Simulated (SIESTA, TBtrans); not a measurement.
# Green-function transport: 3 layers of LiF(001) between ordered CoFe, Fe at both faces (100) leads (relaxed at zero bias, lead layers held), part 2 of 5

Which level of theory is enough for the transmission of 3 layers of LiF(001) between ordered CoFe, Fe at both faces (100) leads (relaxed at zero bias, lead layers held)? The current runs along the third cell vector; the first and last atoms are layers of the leads.

SIESTA 5.4.2 and TBtrans 5.4.2; PBE, numerical atomic orbitals (DZP), PseudoDojo norm-conserving files converted to PSML; other levels are named step by step (the session's first sound run).

So far. Step 2 (Relaxation with the leads held): The path lists 4 of the run's 5 geometries; the energy of the last one is missing from the table. From the first geometry to the last the energy changes by -0.0704 eV.

## Step 3: The electrode

This step: PBE, numerical atomic orbitals (DZP), PseudoDojo norm-conserving files converted to PSML; periodic bulk run (SIESTA 5.4.2).

System of this step: principal layer of the lead. The cell holds 6 atoms: 3 Co and 3 Fe. Cell: a = 2.857 Å, b = 2.857 Å, c = 8.571 Å, α = 90.0°, β = 90.0°, γ = 90.0°. The structure's axis is c.

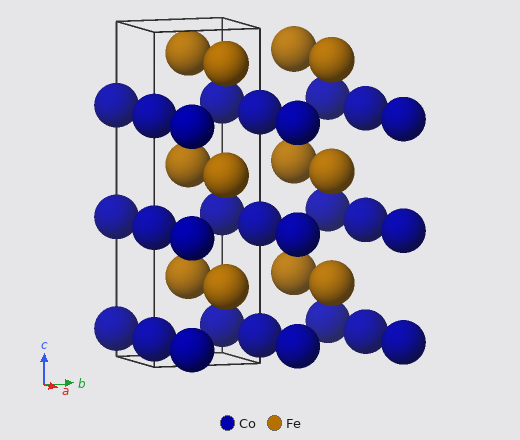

The cell of this step (cobalt blue, iron orange). 2×2×1 cells are drawn. Some periodic images of atoms are drawn too.

The half-infinite leads enter through self-energies, which come from the Hamiltonian of one bulk principal layer. This run also gives the lead's Fermi level, to which the junction is matched.

Contents of ELEC.fdf:

```
SystemLabel ELEC
NumberOfAtoms 6
NumberOfSpecies 4
%block ChemicalSpeciesLabel
  1 27 Co
  2 26 Fe
  3 9 F
  4 3 Li
%endblock ChemicalSpeciesLabel
LatticeConstant 1.0 Ang
%block LatticeVectors
  2.857000 0.000000 0.000000
  0.000000 2.857000 0.000000
  0.000000 0.000000 8.571000
%endblock LatticeVectors
AtomicCoordinatesFormat Ang
%block AtomicCoordinatesAndAtomicSpecies
  0.000000 0.000000 0.714250 1
  1.428500 1.428500 2.142750 2
  0.000000 0.000000 3.571250 1
  1.428500 1.428500 4.999750 2
  0.000000 0.000000 6.428250 1
  1.428500 1.428500 7.856750 2
%endblock AtomicCoordinatesAndAtomicSpecies
%block DM.InitSpin
  1 1.80
  2 2.60
  3 1.80
  4 2.60
  5 1.80
  6 2.60
%endblock DM.InitSpin
XC.Functional GGA
XC.Authors PBE
PAO.BasisSize DZP
PAO.EnergyShift 0.01 Ry
PAO.SplitNorm 0.15
Mesh.Cutoff 300 Ry
ElectronicTemperature 300 K
Spin polarized
MaxSCFIterations 200
SCF.MustConverge true
SCF.DM.Tolerance 0.0001
SCF.H.Tolerance 0.001 eV
SCF.Mixer.Method Pulay
SCF.Mixer.Weight 0.05
SCF.Mixer.History 10
WriteMullikenPop 1
PAO.Polarization.NonPerturbative true
%block kgrid.MonkhorstPack
  10 0 0 0.0
  0 10 0 0.0
  0 0 12 0.0
%endblock kgrid.MonkhorstPack
Diag.ParallelOverK true
TS.HS.Save true
TS.DE.Save true
```

Run with:

```console
OMP_NUM_THREADS=1 mpirun -n 4 siesta ELEC.fdf > periodic.lead.out
```

The log of the run:

```text
[set-up: chosen lines alone; mixer, timer, moment and ruler lines and repeats of a warning are left out throughout]
                           *  WELCOME TO SIESTA  *
reinit: Reading from file ELEC.fdf
reinit: System Label: ELEC
Semicore shell(s) with  8 electrons included in the valence for Co
Semicore shell(s) with  8 electrons included in the valence for Fe
Semicore shell(s) with  2 electrons included in the valence for Li
%block PAO.Basis                 # Define Basis set
# WARNING: This information might be incomplete!
Co                    5                    # Species label, number of l-shells
 n=3   0   1                         # n, l, Nzeta
   2.290
   1.000
 n=4   0   2                         # n, l, Nzeta
   6.393      4.640
   1.000      1.000
 n=3   1   1                         # n, l, Nzeta
   2.537
   1.000
 n=4   1   1                         # n, l, Nzeta
   6.393
   1.000
 n=3   2   2                         # n, l, Nzeta
   3.921      2.439
   1.000      1.000
Fe                    5                    # Species label, number of l-shells
 n=3   0   1                         # n, l, Nzeta
   2.379
   1.000
 n=4   0   2                         # n, l, Nzeta
   6.575      4.796
   1.000      1.000
 n=3   1   1                         # n, l, Nzeta
   2.635
   1.000
 n=4   1   1                         # n, l, Nzeta
   6.575
   1.000
 n=3   2   2                         # n, l, Nzeta
   4.098      2.575
   1.000      1.000
F                     3                    # Species label, number of l-shells
 n=2   0   2                         # n, l, Nzeta
   3.215      2.050
   1.000      1.000
 n=2   1   2                         # n, l, Nzeta
   3.929      2.489
   1.000      1.000
 n=3   2   1                         # n, l, Nzeta
   3.929
   1.000
Li                    3                    # Species label, number of l-shells
 n=1   0   1                         # n, l, Nzeta
   2.447
   1.000
 n=2   0   2                         # n, l, Nzeta
   8.986      6.783
   1.000      1.000
 n=2   1   1                         # n, l, Nzeta
   8.986
   1.000
%endblock PAO.Basis
siesta: System type = bulk
initatomlists: Number of atoms, orbitals, and projectors:      6   114   108
redata: Spin configuration                          = collinear
redata: Mesh Cutoff                                 =   300.0000 Ry
redata: Max. number of SCF Iter                     =      200
Total number of electrons:    99.000000
siesta: k-grid: Number of k-points = 660
Attempting to read DM from file... Failed...
InitMesh: MESH = 30 x 30 x 90 = 81000
InitMesh: Mesh cutoff (required, used) =   300.000   304.736 Ry
[...]
iscf     Eharris(eV)        E_KS(eV)     FreeEng(eV)     dDmax    Ef(eV) dHmax(eV)
   scf:    1   -22648.617837   -22699.162567   -22699.171494  0.624144 -1.592092 15.077845
   scf:    2   -22710.876692   -22705.548266   -22705.557175  0.075113 -1.923840 10.775844
   scf:    3   -22721.283929   -22714.479311   -22714.488351  0.166903 -2.760389  7.239078
   scf:    4   -22720.404790   -22719.046419   -22719.055887  0.176059 -3.902819  0.433648
   scf:    5   -22719.002016   -22719.048084   -22719.057400  0.015869 -3.839229  0.818170
   scf:    6   -22719.214407   -22719.144905   -22719.153387  0.055373 -3.778981  0.276271
   scf:    7   -22719.153222   -22719.151033   -22719.159501  0.002804 -3.784052  0.080450
   scf:    8   -22719.129988   -22719.144880   -22719.153116  0.007463 -3.772074  0.305983
   scf:    9   -22719.145404   -22719.152385   -22719.160588  0.004854 -3.786022  0.110409
   scf:   10   -22719.153694   -22719.153527   -22719.161760  0.001749 -3.782825  0.006376
   scf:   11   -22719.153727   -22719.153617   -22719.161791  0.001178 -3.779878  0.005280
   scf:   12   -22719.153602   -22719.153612   -22719.161794  0.000246 -3.779827  0.004462
   scf:   13   -22719.153617   -22719.153614   -22719.161793  0.000091 -3.779852  0.004692
   scf:   14   -22719.153615   -22719.153615   -22719.161795  0.000041 -3.780135  0.001105
   scf:   15   -22719.153617   -22719.153616   -22719.161795  0.000021 -3.780087  0.000258
SCF Convergence by DM+H criterion
max |DM_out - DM_in|         :     0.0000207988
max |H_out - H_in|      (eV) :     0.0002581926
SCF cycle converged after 15 iterations
[...]
siesta: E_KS(eV) =           -22719.1536
[...]
Max    0.000000    constrained
[...]
siesta: Final energy (eV):
siesta:  Band Struct. =   -3644.181252
siesta:       Kinetic =   10247.347687
siesta:       Hartree =    5730.876863
siesta:         Edftu =       0.000000
siesta:       Eso     =       0.000000
siesta:    Ext. field =       0.000000
siesta:         Exch. =   -3558.206457
siesta:         Corr. =    -183.475103
siesta:     Bulk bias =       0.000000
siesta:   Exch.-corr. =   -3741.681560
siesta:  Ion-electron =  -22177.982012
siesta:       Ion-ion =  -12777.714595
siesta:       Ekinion =       0.000000
siesta: D3 dispersion =       0.000000
siesta:         Total =  -22719.153616
siesta:         Fermi =      -3.780087
[...]
WARNING: BASIS_ENTHALPY and BASIS_HARRIS_ENTHALPY files are deprecated. They will be removed in future releases.
[...]
Mulliken Atomic Populations:
Atom #   charge [q] valence [e]      Sz [e]  Species
     1    -0.008506   17.008506    1.734920  Co
     2     0.008506   15.991494    2.919109  Fe
     3    -0.008506   17.008506    1.734920  Co
     4     0.008506   15.991494    2.919109  Fe
     5    -0.008506   17.008506    1.734920  Co
     6     0.008506   15.991494    2.919109  Fe
-------------------------------------------
 Total     0.000000               13.962087
[...]
Job completed
Job completed
```

Run time: 56 s. Hardware: 4 MPI ranks of Arm Neoverse V2, shared host; peak memory 0.82 GiB.

This step gave:

```yaml
free_energy: -22719.1618 eV
fermi_energy: -3.780 eV
orbitals: 114
largest_coupling_past_the_next_principal_layer: 0 eV
```

Mulliken moment by atom:

```
atom  Mulliken moment (μB)
 Co1                  1.74
 Fe2                  2.92
 Co3                  1.74
 Fe4                  2.92
 Co5                  1.74
 Fe6                  2.92
```

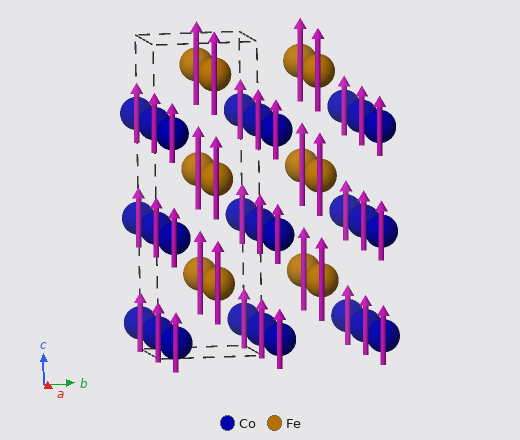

Mulliken moment as arrows, the longest 2.92 μB. Up and down stand for the sign. Arrows give size and sign along the axis of quantisation, drawn up and down the page. 2×2×1 cells are drawn. Some periodic images of atoms are drawn too.

SIESTA lists orbital radii in bohr. The longest on the lead's atoms, 6.58 bohr, is 3.48 Å, so two such orbitals overlap up to 6.96 Å; the nearest atoms of layers two apart are 10.20 Å apart. The projectors of the pseudopotentials let the Hamiltonian reach a little farther than the overlap.

A principal layer may touch only the next one. The stored Hamiltonian has no element past the next layer.

(Part 2 of 5 ends here.)

[Logs are printed without paths, hosts, clocks, repeated set-up lines and the standing remarks that a program may print on its own settings, such as how far it seeks lower states.]

[Hosts, paths, dates, database ids (printed as entryN), source tags and the programs' standing remarks are cut or masked in the printed files.]

[The hand estimate by Mott's formula is printed only where it lies within 25 % of the full integral.]
